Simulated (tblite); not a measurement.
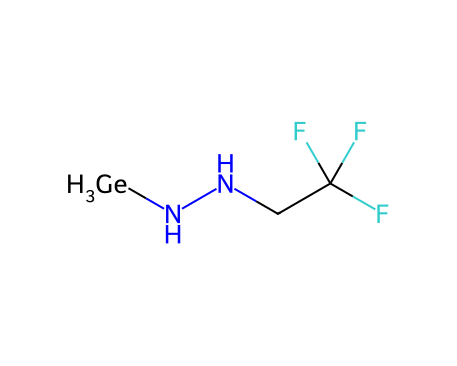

The drawing above gives the connectivity. The geometry was computed by an optimisation with GFN2-xTB. A GFN2-xTB frequency run at this geometry shows a minimum.

What does the molecule look like in three dimensions?

Formula C₂H₇F₃GeN₂. SMILES: `FC(F)(F)CN[NH][GeH3]`. Among its groups: C–F bond. This geometry has C1 symmetry. Coordination, clear cases only: 2 C tetrahedral; 1 N trigonal pyramidal; 1 Ge tetrahedral.

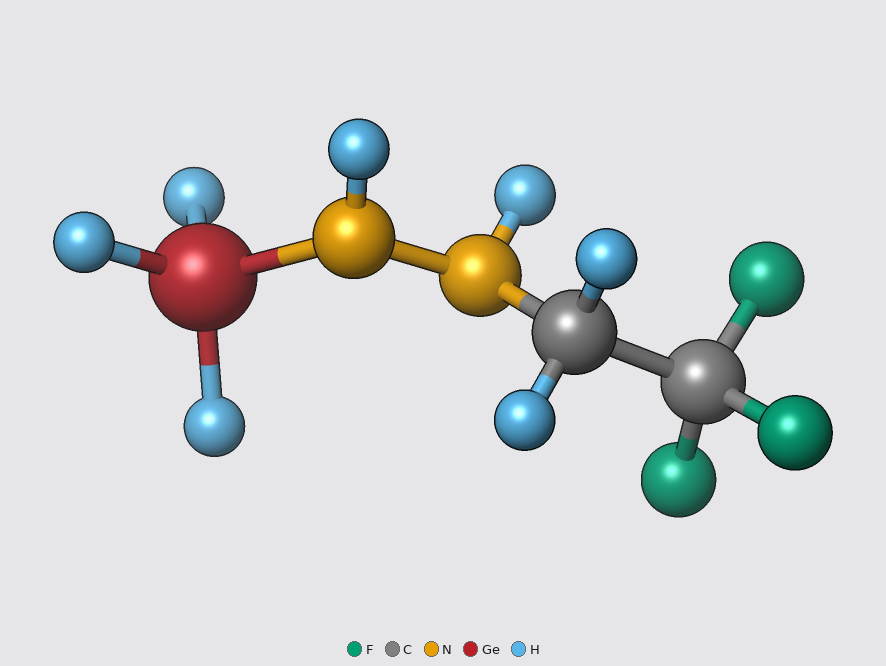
